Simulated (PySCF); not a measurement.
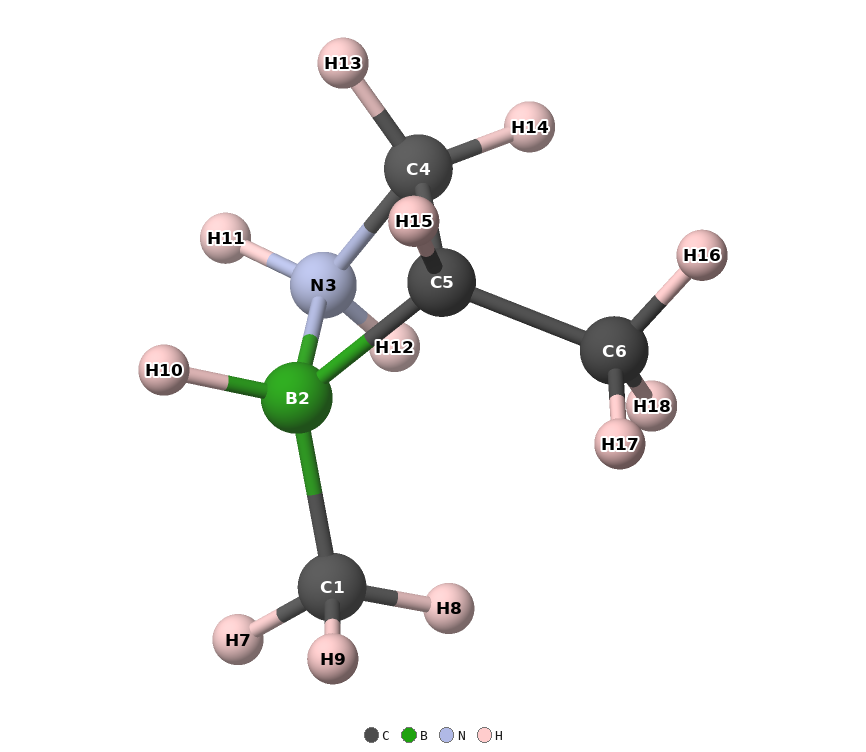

The computed structure is the end point of a GFN2-xTB optimisation. No frequency run is at hand to confirm it as a minimum. Method: B3LYP/pcJ-1 indirect spin-spin coupling, non-relativistic, gas phase (PySCF 2.14.0). Isotopes: 11B, 13C, 1H, 15N.

Give the spin–spin coupling constants of these pairs, with the number of bonds between them: C1/B2, B2/N3, B2/H10, N3/H12, N3/C4, B2/H9, B2/H15, B2/H12, B2/H11, N3/H9, N3/H15, N3/H7.

```tsv
pair	bonds apart	J (Hz)
C1, B2	1	50.2
B2, N3	1	−2.0
B2, H10	1	112.0
N3, H12	1	−74.0
N3, C4	1	−5.0
B2, H9	2	−3.3
B2, H15	2	−3.4
B2, H12	2	−2.2
B2, H11	2	−1.4
N3, H9	3	−8.0
N3, H15	3	−8.0
N3, H7	3	−1.4
```

The geometry is semi-empirical. Around B such bond lengths and angles can be off by a tenth of an ångström or more and by several degrees, and values that hang on the shape move with them.

Timing: the B3LYP/pcJ-1 indirect spin-spin coupling run behind this (18 atoms in its input) needed 2.1 min of wall time on one thread of Arm Neoverse N1, with a peak memory of 1.1 GiB. The host was shared, so the time is rough.
